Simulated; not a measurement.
# CdSe: a single-point run

Wanted: a converged single-point run for CdSe, and a check of what comes out. The structure is shown as the input types it. The cell is built on a prototype (honeycomb monolayer) and needn't be the phase found in nature.

Method: density functional or hybrid calculation with the settings of its input, plane waves.

3 further runs of the same task are left out: 3 that didn't finish.

### 1 The starting structure

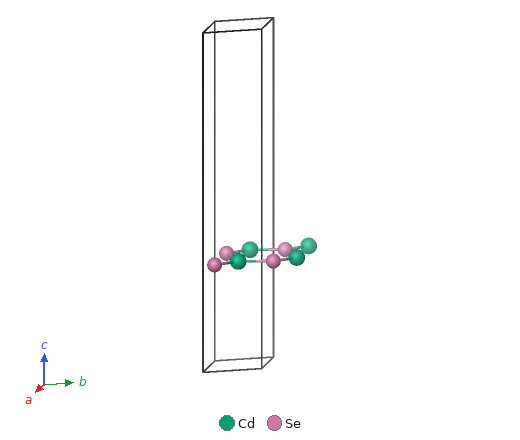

Start, viewed slightly off an axis; cadmium teal, selenium pink. 2×2×1 cells are drawn.

As a file:

```cif
data_structure
_symmetry_space_group_name_H-M 'P 1'
_symmetry_Int_Tables_number 1
_cell_length_a 4.4131
_cell_length_b 4.4131
_cell_length_c 24.6000
_cell_angle_alpha 90.000
_cell_angle_beta 90.000
_cell_angle_gamma 120.000
_cell_volume 414.91
loop_
_atom_site_label
_atom_site_type_symbol
_atom_site_fract_x
_atom_site_fract_y
_atom_site_fract_z
_atom_site_occupancy
Cd1 Cd 0.33333 0.66667 0.33106 1
Se1 Se 0.66667 0.33333 0.33561 1
```

### 2 The calculation

File input.yaml:

```yaml
crystal:
  lattice:
    - [4.4131051849, 0.0, 0.0]
    - [-2.2065525924, 3.8218611997, 0.0]
    - [0.0, 0.0, 24.6]
  atoms:
    - { symbol: Cd, position: [0.3333333333, 0.6666666667, 0.3310589535] }
    - { symbol: Se, position: [0.6666666667, 0.3333333333, 0.3356077131] }
  periodic: [true, true, false]
kpoints:
  mp_grid: { grid: [6, 6, 1] }
hamiltonian:
  xc: { exchange: pbe, correlation: pbe, exx: { coeff: -0.2, omega: 0.1 } }
scf:
  occupations: { method: fixed }
  n_extra_bands: 4
output:
  forces: true
  stress: true
  eigenvalues: true
```

The run is started by

```bash
dft run input.yaml --threads 4 --pin off --max-ram 4608MiB --backend cpu --events-out ev --progress --plain --runs-dir out
```

The program printed:

```text
Error: invalid value for `hamiltonian.xc.exx.coeff`: must be finite and in (0, 1]; got -0.2
```

Wall time 0.02 s (4 threads, shared host); peak memory 0.06 GiB.

### 3 What went wrong

Nothing was computed: the input was turned down at the start. It says: «invalid value for `hamiltonian.xc.exx.coeff`: must be finite and in (0, 1]; got -0.2»

A value lies outside the range that the key allows.

The cure: set an allowed value.

### 4 Outcome

| quantity | value |
| --- | --- |
| ending | refused |
| cause | value out of range |

No usable result came of this input.
